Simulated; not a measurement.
# CH2AlS (SMILES [CH2][Al+][S-]) (doublet): what the fields show

```xyz
5

C    -1.4839    0.7395   -0.7145
Al    0.3255    1.0949   -1.1886
S     2.2400    1.4711   -1.6899
H    -1.7900   -0.1257   -0.1126
H    -2.3225    1.3799   -1.0162
```

Geometry: B3LYP-D3(BJ)/def2-SVP.

All numbers below come from isolated molecule in a Gaussian basis; Kohn-Sham density functional theory, functional PBE0.

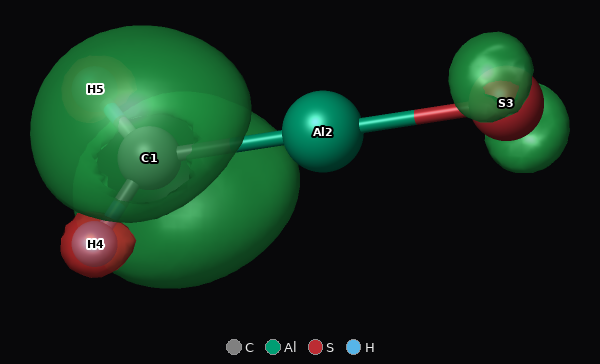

Figure 1. Isosurfaces of the spin density (α minus β) at +0.02 (green) and −0.02 e/Å³ (red), seen at a tilt.

Where is the unpaired spin?

Answer. The unpaired spin (1 electron) lies mostly on C1 (about 0.8) and Al2 (about 0.1), in electrons by Hirshfeld's partition.

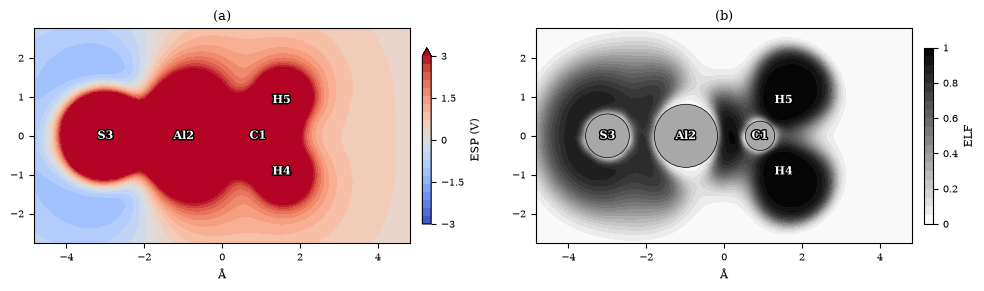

Figure 2. (a) electrostatic potential; (b) ELF on the molecular plane. Grey discs cover the atomic cores in the ELF map.

What do the fields say about this system?

Answer. The plane passes through C, Al, S and H nuclei. C–Al (1.90 Å): the ELF peaks at about 0.95 in the valence shell of C, 0.7 Å from its nucleus, and is about 0.80 at the midpoint. Al–S (2.01 Å): the ELF peaks at about 0.80 in the valence shell of S, 0.9 Å from its nucleus, and is about 0.75 at the midpoint. C–H (1.10 Å): the ELF climbs to about 1 towards the hydrogen, as it does in any bond to H (a covalent bond by its length). The ELF also peaks beside S3, away from the bonds: non-bonding electrons, paired or unpaired. In this plane, outside the dense part of the molecule, the potential is most negative (−1.3 V) near S3.

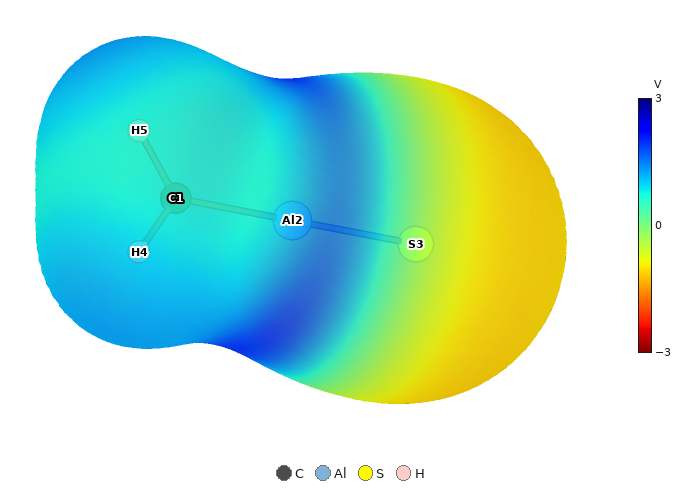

Figure 3. The molecular electrostatic potential painted on the density surface at 0.001 e/bohr³, seen at a tilt; the colour scale runs from red (negative) to blue (positive).

Where is the surface potential most negative and most positive?

Answer. The most negative region (about −1.1 V) lies over S3, the most positive (about +2.0 V) over Al2.

The run behind this (5 atoms in its input) took 19 s (wall time) on one thread of AMD EPYC (Zen 3). Launch command: `dft run input.yaml --threads 1 --pin off --max-ram 2610MiB --events-out events.jsonl --progress --plain --runs-dir runs`. The host was shared, and the program was a development build.
